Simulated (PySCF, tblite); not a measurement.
# C5H11AsOSi: geometry, infrared bands and NMR shifts

Wanted: the infrared bands and NMR shifts of C5H11AsOSi (`CC(=O)[Si@@H]1CCC[AsH]1`), by calculation.

Computed with tblite 0.8.0 and PySCF 2.14.0, with density-fitted response routines of our own, on a single molecule in the gas phase. Atoms count from 0, in the outputs and in this text.

**1. The molecule as given**

19 atoms, charge 0, multiplicity 1; geometry from: force field or distance geometry start.

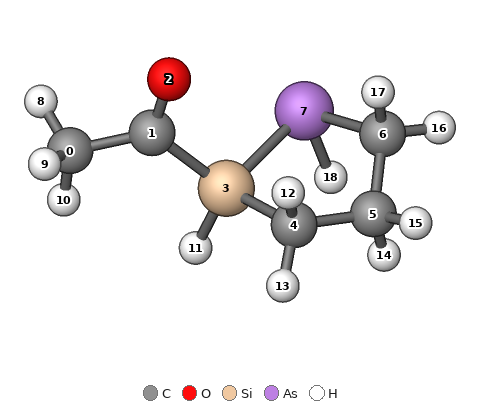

The starting geometry (carbon grey, oxygen red, silicon light orange, arsenic purple, hydrogen white), atoms numbered.

**2. Geometry optimisation with GFN2-xTB**

Job settings and geometry (Å):

```
{"job": {"kind": "relax", "xc": "GFN2-xTB", "basis": "xTB"}, "charge": 0, "multiplicity": 1}
C      3.252200    -0.476000    -0.321400
C      1.983500    -0.000500     0.336500
O      2.066100     0.719200     1.326700
Si     0.328000    -0.507000    -0.295200
C     -0.723400     0.971500    -0.644000
C     -2.127900     0.692300    -0.110000
C     -2.055900     0.130900     1.313600
As    -0.906400    -1.481600     1.385800
H      3.862200    -1.051000     0.405600
H      3.820600     0.402400    -0.670900
H      3.012500    -1.126700    -1.191600
H      0.421800    -1.409000    -1.450200
H     -0.295800     1.860500    -0.128700
H     -0.752300     1.160300    -1.747700
H     -2.643500    -0.028100    -0.766200
H     -2.717300     1.634500    -0.094900
H     -3.076500    -0.132500     1.668100
H     -1.637200     0.887200     2.004600
H     -1.820600    -2.237100     0.360800
```

Run with:

```console
$ OMP_NUM_THREADS=1 python probes_run.py task.json out
```

This one command runs all jobs of the session in turn.

The log of the run:

```text
step      E/eV     max force
  0    -665.01962    2.294
  1    -665.15182    1.382
  2    -665.19060    0.881
  3    -665.21316    0.370
  4    -665.23425    0.385
  5    -665.24321    0.304
  6    -665.24927    0.146
  7    -665.25244    0.130
  8    -665.25562    0.184
  9    -665.25856    0.155
 10    -665.26147    0.150
 11    -665.26393    0.100
 12    -665.26576    0.083
 13    -665.26692    0.074
 14    -665.26780    0.086
 15    -665.26860    0.076
 16    -665.26931    0.066
 17    -665.26996    0.055
 18    -665.27057    0.068
 19    -665.27115    0.072
 20    -665.27165    0.053
 21    -665.27199    0.046
 22    -665.27225    0.049
 23    -665.27254    0.067
 24    -665.27292    0.072
 25    -665.27334    0.062
 26    -665.27375    0.048
 27    -665.27410    0.041
 28    -665.27444    0.049
 29    -665.27482    0.067
 30    -665.27519    0.059
 31    -665.27553    0.050
 32    -665.27583    0.050
 33    -665.27615    0.050
 34    -665.27647    0.060
 35    -665.27676    0.043
 36    -665.27700    0.041
 37    -665.27722    0.038
 38    -665.27745    0.040
 39    -665.27765    0.035
 40    -665.27782    0.038
 41    -665.27797    0.031
 42    -665.27812    0.042
 43    -665.27828    0.046
 44    -665.27846    0.037
 45    -665.27866    0.033
 46    -665.27892    0.045
 47    -665.27924    0.061
 48    -665.27963    0.063
 49    -665.28013    0.057
 50    -665.28081    0.075
 51    -665.28168    0.083
 52    -665.28258    0.088
 53    -665.28340    0.065
 54    -665.28420    0.070
 55    -665.28513    0.098
 56    -665.28079    0.755
 57    -665.28662    0.095
 58    -665.28727    0.071
 59    -665.28873    0.177
 60    -665.28925    0.066
 61    -665.29044    0.118
 62    -665.29203    0.164
 63    -665.29353    0.096
 64    -665.29436    0.115
 65    -665.29619    0.178
 66    -665.29824    0.199
 67    -665.30026    0.150
 68    -665.30181    0.140
 69    -665.30321    0.136
 70    -665.30400    0.240
 71    -665.30601    0.082
 72    -665.30769    0.074
 73    -665.31011    0.098
 74    -665.31148    0.136
 75    -665.31310    0.136
 76    -665.31493    0.079
 77    -665.31650    0.092
 78    -665.31822    0.116
 79    -665.31992    0.122
 80    -665.32197    0.201
 81    -665.32369    0.089
 82    -665.32531    0.077
 83    -665.32599    0.064
 84    -665.32749    0.069
 85    -665.32833    0.070
 86    -665.32937    0.092
 87    -665.33035    0.118
 88    -665.33139    0.104
 89    -665.33248    0.083
 90    -665.33339    0.063
 91    -665.33408    0.068
 92    -665.33465    0.066
 93    -665.33527    0.056
 94    -665.33598    0.055
 95    -665.33659    0.054
 96    -665.33700    0.072
 97    -665.33732    0.053
 98    -665.33768    0.054
 99    -665.33817    0.059
100    -665.33877    0.053
101    -665.33932    0.066
102    -665.33981    0.065
103    -665.34033    0.054
104    -665.34083    0.042
105    -665.34116    0.033
106    -665.34138    0.029
107    -665.34156    0.027
108    -665.34175    0.027
109    -665.34190    0.027
110    -665.34201    0.032
111    -665.34211    0.032
112    -665.34221    0.035
113    -665.34231    0.039
114    -665.34241    0.034
115    -665.34253    0.027
116    -665.34266    0.028
117    -665.34283    0.033
118    -665.34303    0.034
119    -665.34320    0.027
120    -665.34329    0.021
121    -665.34335    0.020
122    -665.34342    0.019
123    -665.34350    0.026
124    -665.34358    0.026
125    -665.34365    0.026
126    -665.34370    0.023
127    -665.34379    0.029
128    -665.34395    0.041
129    -665.34420    0.048
130    -665.34447    0.034
131    -665.34467    0.027
132    -665.34482    0.032
133    -665.34501    0.042
134    -665.34533    0.057
135    -665.34576    0.052
136    -665.34616    0.046
137    -665.34644    0.046
138    -665.34665    0.039
139    -665.34675    0.065
140    -665.34703    0.059
141    -665.34726    0.034
142    -665.34740    0.027
143    -665.34750    0.021
144    -665.34757    0.021
145    -665.34769    0.018
146    -665.34780    0.021
147    -665.34788    0.020
148    -665.34792    0.015
149    -665.34795    0.009
```

Relaxation path: (not every step is listed)

| step | energy from step 0 (eV) | largest force (eV/Å) |
| --- | --- | --- |
| 0 | 0.0000 | 2.2944 |
| 1 | -0.1322 | 1.3818 |
| 2 | -0.1710 | 0.8807 |
| 3 | -0.1935 | 0.3704 |
| 4 | -0.2146 | 0.3851 |
| 5 | -0.2236 | 0.3043 |
| 6 | -0.2296 | 0.1462 |
| 7 | -0.2328 | 0.1304 |
| 8 | -0.2360 | 0.1842 |
| 21 | -0.2524 | 0.0463 |
| 34 | -0.2568 | 0.0595 |
| 47 | -0.2596 | 0.0606 |
| 60 | -0.2696 | 0.0661 |
| 73 | -0.2905 | 0.0978 |
| 86 | -0.3098 | 0.0918 |
| 99 | -0.3185 | 0.0588 |
| 112 | -0.3226 | 0.0348 |
| 125 | -0.3240 | 0.0257 |
| 138 | -0.3270 | 0.0394 |
| 144 | -0.3279 | 0.0208 |
| 145 | -0.3281 | 0.0177 |
| 146 | -0.3282 | 0.0208 |
| 147 | -0.3283 | 0.0197 |
| 148 | -0.3283 | 0.0154 |
| 149 | -0.3283 | 0.0093 |

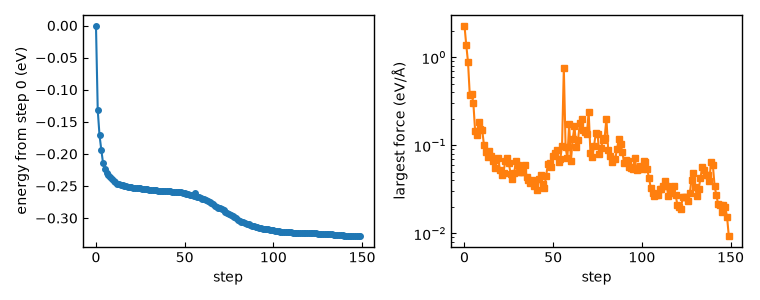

Energy and largest force along the relaxation.

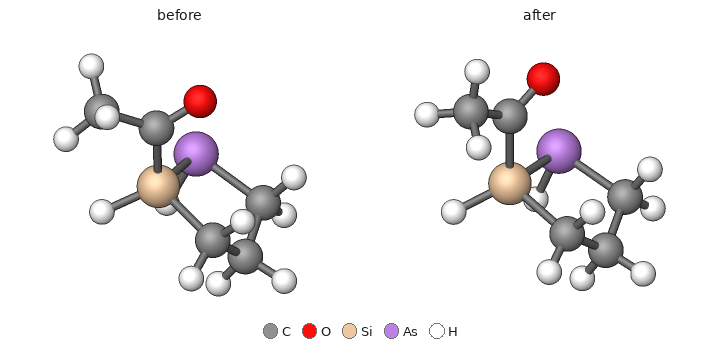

The geometry before (left) and after (right).

Close pairs (by a distance rule), those that changed most:

| bond | before (Å) | after (Å) | change (Å) |
| --- | --- | --- | --- |
| C1–Si3 | 1.843 | 1.925 | +0.082 |
| Si3–C4 | 1.847 | 1.921 | +0.073 |
| As7–H18 | 1.568 | 1.516 | -0.052 |
| C4–H13 | 1.120 | 1.089 | -0.031 |
| C0–H10 | 1.113 | 1.088 | -0.025 |
| C0–H8 | 1.110 | 1.088 | -0.022 |
| C4–H12 | 1.113 | 1.092 | -0.021 |
| Si3–As7 | 2.302 | 2.323 | +0.021 |

The next job starts from the end point, and lists it.

**3. Vibrational analysis with GFN2-xTB**

Job settings and geometry (Å):

```
{"job": {"kind": "ir", "xc": "GFN2-xTB", "basis": "xTB"}, "charge": 0, "multiplicity": 1}
C      3.168189    -0.228265    -0.328499
C      1.916501    -0.413528     0.473642
O      1.884290    -0.313645     1.681835
Si     0.237814    -0.807210    -0.382924
C     -0.630802     0.874762    -0.708268
C     -2.033772     0.763562    -0.120895
C     -1.973440     0.237384     1.308523
As    -1.044362    -1.523137     1.416780
H      4.019873     0.016833     0.302319
H      3.005488     0.560944    -1.059389
H      3.362753    -1.148650    -0.874889
H      0.446485    -1.517513    -1.660447
H     -0.093947     1.679973    -0.202469
H     -0.683459     1.131122    -1.765501
H     -2.626813     0.077185    -0.735695
H     -2.533668     1.737460    -0.140739
H     -2.978430     0.157970     1.734658
H     -1.412946     0.937961     1.936740
H     -2.039558    -2.213956     0.506025
```

The log of the run:

```text
mode    cm-1     km/mol
  1      41.2      1.98
  2      44.9      3.50
  3      82.6      2.38
  4     121.2      0.83
  5     129.9      1.28
  6     222.6      3.15
  7     261.2      0.37
  8     271.4      5.38
  9     382.3     11.24
 10     407.8     23.02
 11     435.5      1.40
 12     456.4     21.37
 13     536.6     22.24
 14     553.8    196.56
 15     591.7     79.05
 16     630.0     18.46
 17     660.0     78.19
 18     677.0     33.54
 19     686.5     38.33
 20     779.1     25.93
 21     826.5     38.38
 22     944.0      1.07
 23     950.2      1.68
 24     963.4     38.91
 25     972.1      3.69
 26    1045.8      9.59
 27    1095.5      0.26
 28    1129.2     13.00
 29    1146.3     80.11
 30    1206.3      0.28
 31    1250.8      4.17
 32    1274.2      1.69
 33    1333.3      2.70
 34    1358.7     30.44
 35    1450.3     10.11
 36    1451.5     14.40
 37    1456.1      0.47
 38    1470.2      2.64
 39    1497.8      1.54
 40    1713.4    166.28
 41    1834.2    710.31
 42    2128.3    377.92
 43    2915.7     24.78
 44    2923.4     70.41
 45    2934.6     40.57
 46    2944.0     69.88
 47    2964.4     41.67
 48    2994.6     24.02
 49    3021.9      9.89
 50    3026.8      2.48
 51    3035.2     23.10
```

Which atoms move in the most intense modes:

| cm⁻¹ | km/mol | atoms |
| --- | --- | --- |
| 554 | 196.6 | H11 72 %, Si3 10 % |
| 592 | 79.0 | H11 73 % |
| 660 | 78.2 | H18 50 % |
| 1146 | 80.1 | C1 55 %, H8 22 %, C0 18 % |
| 1713 | 166.3 | C1 59 %, O2 39 % |
| 1834 | 710.3 | H18 98 % |
| 2128 | 377.9 | H11 97 % |
| 2923 | 70.4 | H14 43 %, H15 31 % |

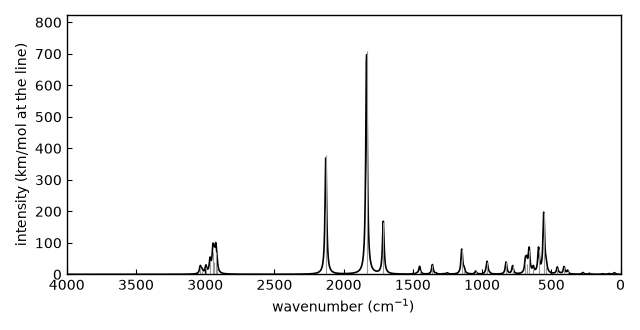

The infrared spectrum from these modes, unscaled. Lines are broadened to a width of 14 cm⁻¹ (Lorentzian).

**4. Nuclear shieldings: PBE0/pcSseg-1**

Settings changed since step 3:

```diff
@@ -1,2 +1,2 @@
-{"job": {"kind": "ir", "xc": "GFN2-xTB", "basis": "xTB"}, "charge": 0, "multiplicity": 1}
+{"job": {"kind": "nmr", "xc": "PBE0", "basis": "pcSseg-1"}, "charge": 0, "multiplicity": 1}
 C      3.168189    -0.228265    -0.328499
```

Method: GIAO PBE0/pcSseg-1 NMR shielding, non-relativistic, gas phase.

The log of the run:

```text
coarse grid: 72016 points
cycle   1  E = -2796.6073231015  dE =  8.915e-02  |g| = 1.043e+00  |ddm| = 4.128e+00
cycle   2  E = -2796.1125606036  dE =  4.948e-01  |g| = 1.802e+00  |ddm| = 2.530e+00
cycle   3  E = -2796.7327217919  dE = -6.202e-01  |g| = 3.985e-01  |ddm| = 2.200e+00
cycle   4  E = -2796.7597546852  dE = -2.703e-02  |g| = 9.926e-02  |ddm| = 3.252e-01
cycle   5  E = -2796.7614255556  dE = -1.671e-03  |g| = 3.312e-02  |ddm| = 1.230e-01
cycle   6  E = -2796.7617384302  dE = -3.129e-04  |g| = 8.694e-03  |ddm| = 4.393e-02
cycle   7  E = -2796.7617555634  dE = -1.713e-05  |g| = 2.393e-03  |ddm| = 9.236e-03
cycle   8  E = -2796.7617569678  dE = -1.404e-06  |g| = 5.929e-04  |ddm| = 3.283e-03
final grid: 151344 points
cycle   9  E = -2796.7617487787  dE = -2.423e-09  |g| = 1.008e-03  |ddm| = 4.204e-03
cycle  10  E = -2796.7617482517  dE =  5.270e-07  |g| = 1.960e-03  |ddm| = 2.058e-03
cycle  11  E = -2796.7617489752  dE = -7.235e-07  |g| = 1.920e-04  |ddm| = 1.389e-03
cycle  12  E = -2796.7617489843  dE = -9.066e-09  |g| = 2.219e-05  |ddm| = 2.042e-04
cycle  13  E = -2796.7617489844  dE = -1.014e-10  |g| = 5.968e-06  |ddm| = 2.781e-05
converged SCF energy = -2796.7617489844

GIAO shielding tensors (ppm)
atom      isotropic    diamagn.    paramagn.     s11        s22        s33       span
  0 C      146.535     251.365    -104.830    114.088    134.603    190.915     76.827
  1 C      -59.662     257.344    -317.006   -176.785   -107.740    105.539    282.324
  2 O     -490.417     400.705    -891.123  -1319.881   -492.888    341.517   1661.397
  3 Si     356.855     882.272    -525.417    289.179    339.867    441.518    152.339
  4 C      168.147     252.935     -84.788    150.898    166.327    187.216     36.317
  5 C      148.326     247.683     -99.357    127.263    143.101    174.614     47.351
  6 C      155.557     249.488     -93.931    128.119    161.374    177.179     49.060
  7 As    1735.912    2878.226   -1142.314   1526.433   1616.789   2064.515    538.082
  8 H       29.410      27.451       1.959     26.237     27.075     34.918      8.680
  9 H       29.078      30.111      -1.032     26.139     29.912     31.185      5.046
 10 H       29.102      28.268       0.833     26.231     29.130     31.945      5.714
 11 H       26.381      30.161      -3.780     22.925     24.209     32.010      9.085
 12 H       31.238      33.035      -1.797     26.550     28.935     38.230     11.680
 13 H       30.117      31.775      -1.658     24.529     27.763     38.059     13.530
 14 H       30.628      31.212      -0.583     26.137     28.389     37.359     11.222
 15 H       29.103      29.377      -0.274     22.642     27.031     37.637     14.995
 16 H       29.438      29.410       0.028     22.689     27.388     38.235     15.546
 17 H       30.503      31.193      -0.690     25.078     28.151     38.279     13.202
 18 H       29.750      30.743      -0.993     23.186     24.236     41.828     18.642
```

Wall time 38 s (1 thread of Arm Neoverse V2, shared host); peak memory 0.99 GiB.

The references, computed at this level on geometries of the same kind, shield at (ppm): 1H TMS 31.72, 13C TMS 186.9, 29Si TMS 349.2, 17O H2O 336.1, 75As AsH3 1989. Their shielding less the atom's gives the shift. The references are single molecules in the gas phase, so shifts against H2O, NH3, PH3, H3PO4 or CFCl3 are not on the usual liquid scales and can be off by tens of ppm. Shifts against hydride references such as AlH4− lie on their own scale. Atoms listed in one row are averaged.

| atoms | environment | σ (ppm) | δ (ppm) |
| --- | --- | --- | --- |
| C1 | carbonyl carbon | -59.7 | 246.6 |
| C0 | methyl carbon α to a carbonyl | 146.5 | 40.4 |
| C5 | sp3 CH2 in a ring | 148.3 | 38.6 |
| C6 | sp3 CH2 bonded to As | 155.6 | 31.4 |
| C4 | sp3 CH2 bonded to Si | 168.1 | 18.8 |
| H11 | hydrogen on a silicon bonded to 2 C, As, in a 5-membered ring | 26.38 | 5.34 |
| H15 | hydrogen on an sp3 CH2 in a ring | 29.10 | 2.61 |
| H8, H9, H10 | hydrogen on a methyl carbon α to a carbonyl | 29.20 | 2.52 |
| H16 | hydrogen on an sp3 CH2 bonded to As | 29.44 | 2.28 |
| H18 | hydrogen on an arsenic bonded to C, Si, in a 5-membered ring | 29.75 | 1.97 |
| H13 | hydrogen on an sp3 CH2 bonded to Si | 30.12 | 1.60 |
| H17 | hydrogen on an sp3 CH2 bonded to As | 30.50 | 1.21 |
| H14 | hydrogen on an sp3 CH2 in a ring | 30.63 | 1.09 |
| H12 | hydrogen on an sp3 CH2 bonded to Si | 31.24 | 0.48 |
| O2 | carbonyl oxygen | -490.4 | 826.5 |
| Si3 | silicon bonded to 2 C, As, H, in a 5-membered ring | 356.9 | -7.7 |
| As7 | arsenic bonded to C, Si, H, in a 5-membered ring | 1736 | 253 |

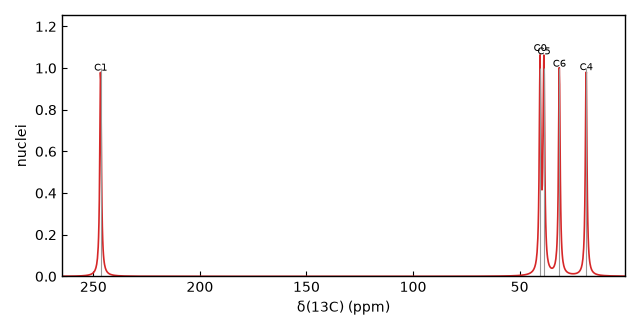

13C lines at the computed shifts, without couplings. Lines are broadened to a width of 0.91 ppm (Lorentzian).

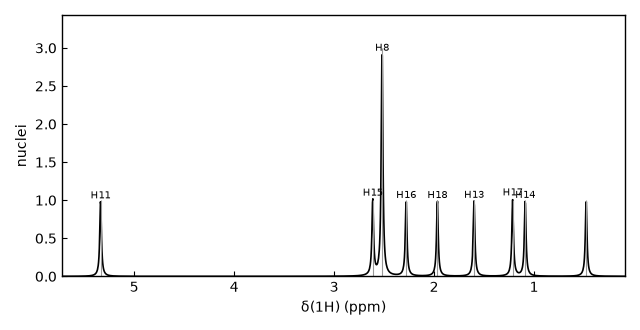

1H lines at the computed shifts, without couplings. Lines are broadened to a width of 0.02 ppm (Lorentzian).

The run also stored atomic charges by several schemes (e):

| atoms | Mulliken | IAO | Hirshfeld | ESP fit |
| --- | --- | --- | --- | --- |
| C0 | -0.24 | -0.47 | -0.13 | -0.48 |
| C1 | -0.07 | 0.16 | 0.08 | 0.51 |
| O2 | -0.35 | -0.39 | -0.22 | -0.46 |
| Si3 | 0.72 | 0.58 | 0.27 | 0.31 |
| C4 | -0.51 | -0.52 | -0.16 | -0.16 |
| C5 | -0.21 | -0.24 | -0.07 | -0.07 |
| C6 | -0.35 | -0.42 | -0.11 | 0.00 |
| As7 | -0.22 | 0.12 | 0.08 | -0.25 |

IAO charges:

C0 -0.47; C1 0.16; O2 -0.39; Si3 0.58; C4 -0.52; C5 -0.24; C6 -0.42; As7 0.12; H8 0.16; H9 0.16; H10 0.17; H11 -0.11; H12 0.14; H13 0.15; H14 0.13; H15 0.14; H16 0.15; H17 0.15; H18 -0.05

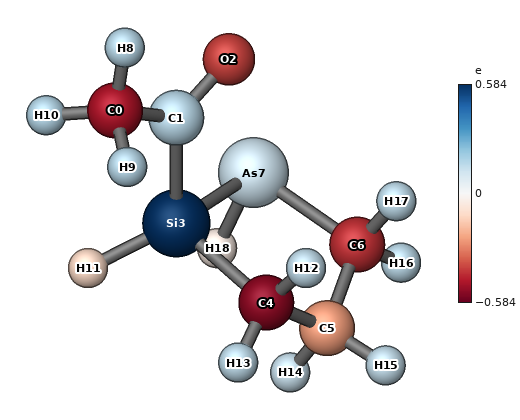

IAO charges, as colours on the atoms.

Mayer bond orders: C0–C1 0.99, C1–O2 1.91, C1–Si3 0.79, Si3–C4 0.92, C4–C5 1.04, C5–C6 1.01, C6–As7 1.01, As7–Si3 0.93.

Ring of atoms Si3, C4, C5, C6, As7: NICS(0) -6.2, NICS(1) -5.0, NICS(1)zz -2.6 ppm (means of both faces).

**5. What came out**

```
                                                              quantity                                                     value
                             strongest single infrared mode (GFN2-xTB)                                     1834 cm⁻¹, 710 km/mol
                                          zero-point energy (GFN2-xTB)                                             90.4 kcal/mol
                                13C shifts against TMS (PBE0/pcSseg-1)                         246.6, 40.4, 38.6, 31.4, 18.8 ppm
1H shifts against TMS (PBE0/pcSseg-1, means over atoms taken as alike)  5.34, 2.61, 2.52, 2.28, 1.97, 1.60, 1.21, 1.09, 0.48 ppm
                                17O shifts against H2O (PBE0/pcSseg-1)                                                 826.5 ppm
                               29Si shifts against TMS (PBE0/pcSseg-1)                                                  -7.7 ppm
                              75As shifts against AsH3 (PBE0/pcSseg-1)                                                   253 ppm
```

**Reading.** Relaxing lowered the energy by 0.328 eV in 149 steps; the close pair that moved most is C1–Si3, from 1.843 to 1.925 Å. No mode is imaginary among the 51: a minimum at this level. The strongest single mode, at 1834 cm⁻¹, moves mainly H18. Unscaled tight-binding wavenumbers are off by several per cent, some by more. Its intensities can rank the bands wrongly. At PBE0/pcSseg-1: Shielding is most anisotropic at O2 (span 1661 ppm, paramagnetic term -891 ppm). Spin-orbit coupling is left out, which matters for shieldings and couplings at and beside the heavy atoms.
